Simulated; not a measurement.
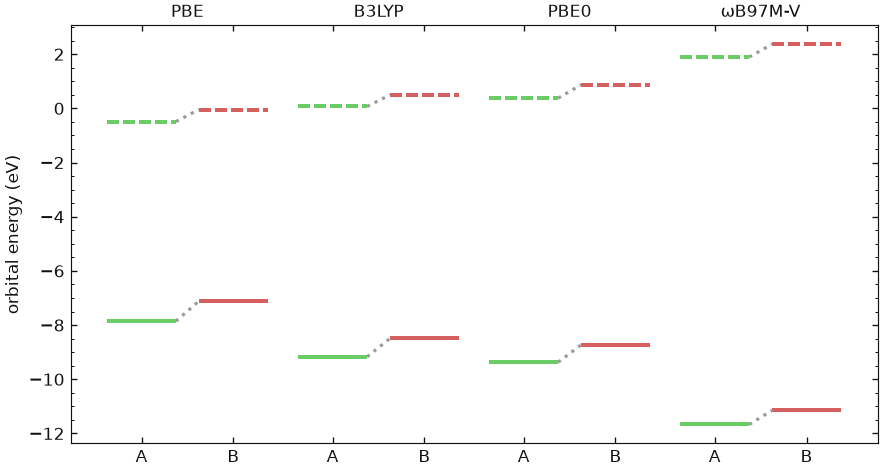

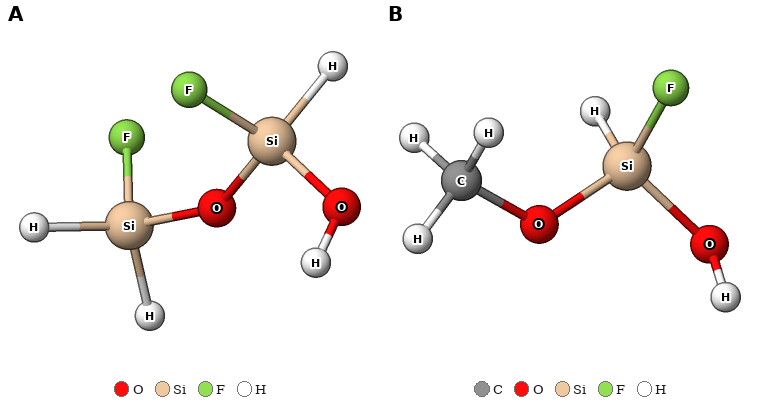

One change: A, Si₂H₄O₂F₂ (SMILES O[Si@H](F)O[SiH2]F), becomes B, CH₅FO₂Si (SMILES CO[Si@H](O)F). SiH₂F (bound through Si) on O is replaced by CH₃. HOMO (solid) and LUMO (dashed) computed in def2-TZVPP at PBE0-D4/def2-TZVP geometries, both minima by their frequencies, gas phase. Empty levels above zero depend strongly on the basis.

Q: What does the change do to HOMO and LUMO?

A: PBE: the HOMO rises by 0.74 eV, the LUMO rises by 0.45 eV, and the separation goes from 7.37 to 7.07 eV. B3LYP: the HOMO rises by 0.68 eV, the LUMO rises by 0.43 eV, and the separation goes from 9.24 to 8.99 eV. PBE0: the HOMO rises by 0.64 eV, the LUMO rises by 0.50 eV, and the separation goes from 9.75 to 9.60 eV. ωB97M-V: the HOMO rises by 0.52 eV, the LUMO rises by 0.48 eV, and the separation goes from 13.57 to 13.52 eV.

Q: Do the functionals agree on the effect?

A: They agree on the direction for both levels; the HOMO shift lies between 0.52 and 0.74 eV and the LUMO shift between 0.43 and 0.50 eV, while the separations themselves differ by up to 6.4 eV between functionals.

Note: one conformer of each flexible molecule.
